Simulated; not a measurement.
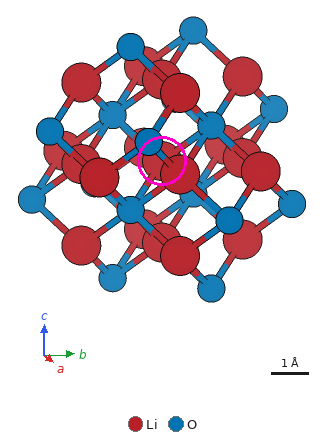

Perfect Li2O. The picture is a ball-and-stick view of the atoms within 3.8 Å of one point, seen slightly off an axis.

Level of theory: DFT, PBEsol, PAW, plane waves. Set-up: plane-wave cutoff 420 eV; k-point mesh 1 × 1 × 1; mesh shifted by (0.25, 0.25, 0.25); collinear spin. Fermi-Dirac smearing of 0.01 eV. A uniform background neutralises the charged cell. The axes drawn are those of the host's conventional cell.

A lithium atom is replaced by gallium at the ringed place, in charge state +1. The supercell has 96 sites, and the atoms are relaxed at the host's cell.

Question: Predict the relaxed surroundings of the defect.

Answer: In the host the Li atom has 4 O at 1.98 Å, 6 Li at 2.29 Å; the Ga atom ends with 4 O at 2.03 Å, 6 Li at 2.42 to 2.43 Å. Of the host's atoms, a lithium atom moves furthest from its site, by 0.14 Å. The cell's net moment is 1.00 μB.

The relaxed defect, seen from the same direction:

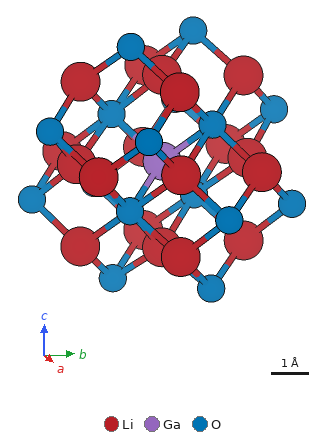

Limits of the set-up: the cell is charged, on a uniform background, and energies carry no finite-size correction.

Time and hardware: the PBEsol relaxation behind this (96 atoms in its input) took 5.7 s (wall time) on one NVIDIA GB200 GPU, with 8 threads of Arm Neoverse V2. The command was `dft run in.yaml --threads 8 --pin off --max-ram 118750MiB --runs-dir r --events-out ev --progress --plain --backend cuda --devices 0, --max-vram 170GiB`. The machine was shared, and the program was a development build.
